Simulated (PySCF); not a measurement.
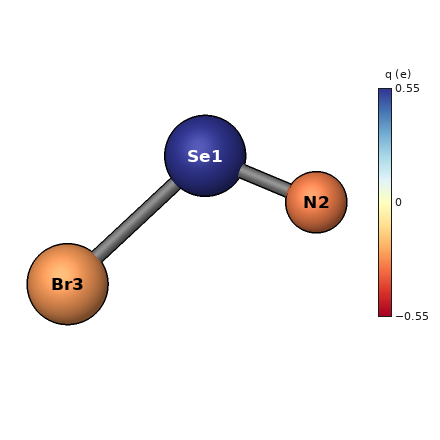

Atoms are coloured by their Mulliken charges. Computed geometry: PBE0/def2-TZVP optimisation. Level of theory: RKS-based PBE0, Se def2-TZVP, N def2-TZVP, Br def2-TZVP; non-relativistic; density fitting (PySCF 2.14.0).

List the Mulliken charges.

| atom | value (e) |
| --- | --- |
| Se1 | 0.55 |
| N2 | −0.29 |
| Br3 | −0.25 |

Mulliken values depend strongly on the basis set and can even reverse the polarity of a bond.

Timing: the PySCF run behind this (3 atoms in its input) took 52 s of wall time on 2 threads of Intel Xeon 6975P-C (Granite Rapids). The host was shared with other jobs, which can slow a run.
